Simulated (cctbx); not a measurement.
# What bonding does to the structure factors of RbVF₃

RbVF₃ in the cubic space group Pm3̄m, with a = 4.221 Å. Static structure factors of the conventional cell, from a density by PBE in GPAW (a 550 eV cutoff and 5 × 5 × 5 k-points), are set against those of free spherical atoms at the same places. The cell and the atoms were relaxed with PBE first. The run is spin-polarised and started ferromagnetic.

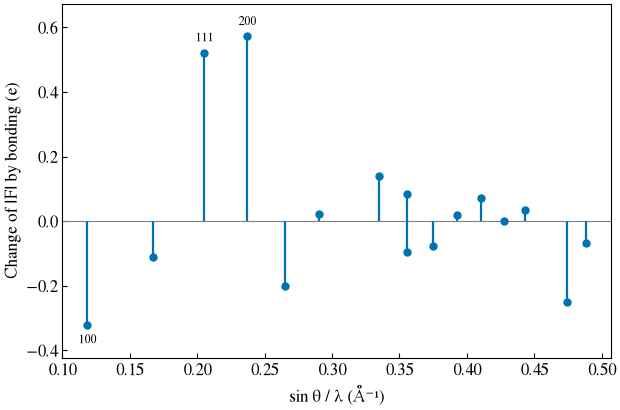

Among the reflections shown the largest change is on 200: |F| goes from 61.60 to 62.17 e, a change of +0.9 %.

| reflection | d (Å) | free atoms (e) | crystal (e) | change (e) |
| --- | --- | --- | --- | --- |
| 100 | 4.221 | 5.30 | 4.98 | −0.323 |
| 110 | 2.984 | 41.67 | 41.56 | −0.111 |
| 111 | 2.437 | 32.08 | 32.60 | 0.522 |
| 200 | 2.110 | 61.60 | 62.17 | 0.572 |
| 210 | 1.887 | 6.00 | 5.79 | −0.201 |
| 211 | 1.723 | 34.62 | 34.64 | 0.021 |
| 220 | 1.492 | 50.60 | 50.74 | 0.140 |
| 221 | 1.407 | 6.42 | 6.32 | −0.097 |

The structure is taken as given: this run doesn't tell whether it is the form that the compound takes at room conditions.

Unless a measurement is named, the values are calculated.

Wall times in the study that this comes from, which may hold more runs than are used here (RbVF3), on shared hosts:

| program | run | level | atoms | k-mesh | cutoff | hardware | wall time |
| --- | --- | --- | --- | --- | --- | --- | --- |
| GPAW | SCF and density | PBE, spin-polarised | 5 | 5×5×5 | 550 eV | 4 MPI ranks of Arm Neoverse V1 | 13 s |
| cctbx | structure factors | – | – | – | – | 1 thread of Arm Neoverse V1 | 0.29 s |

Each time is that of one step. Some steps read the files of earlier runs, which need not all be listed here.
